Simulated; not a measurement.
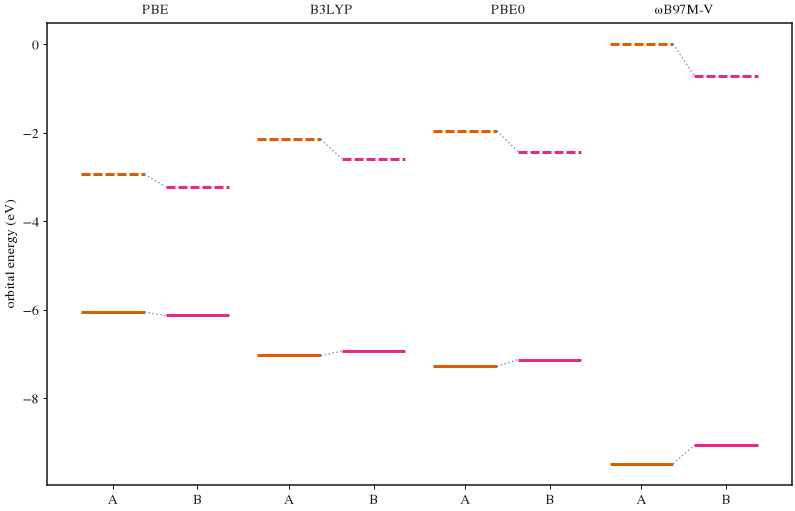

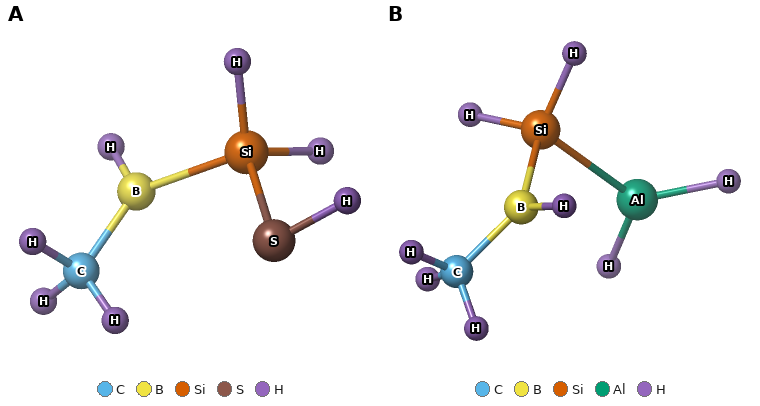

One change: A, CH₇BSSi (SMILES CB[SiH2]S), becomes B, CH₈AlBSi (SMILES CB[SiH2][AlH2]). SH on Si is replaced by AlH₂. HOMO (solid) and LUMO (dashed) computed in def2-TZVPP at PBE0-D4/def2-TZVP geometries, both minima by their frequencies, gas phase. Empty levels above zero depend strongly on the basis.

What does the change do to HOMO and LUMO?

Answer. PBE: the HOMO falls by 0.07 eV, the LUMO falls by 0.28 eV, and the separation goes from 3.12 to 2.91 eV. B3LYP: the HOMO rises by 0.10 eV, the LUMO falls by 0.44 eV, and the separation goes from 4.89 to 4.35 eV. PBE0: the HOMO rises by 0.16 eV, the LUMO falls by 0.46 eV, and the separation goes from 5.32 to 4.70 eV. ωB97M-V: the HOMO rises by 0.41 eV, the LUMO falls by 0.72 eV, and the separation goes from 9.49 to 8.36 eV.

Do the functionals agree on the effect?

Answer. Not on every direction; the HOMO shift lies between −0.07 and 0.41 eV and the LUMO shift between −0.72 and −0.28 eV, while the separations themselves differ by up to 6.4 eV between functionals.

Known limits of this run: one conformer of each flexible molecule.
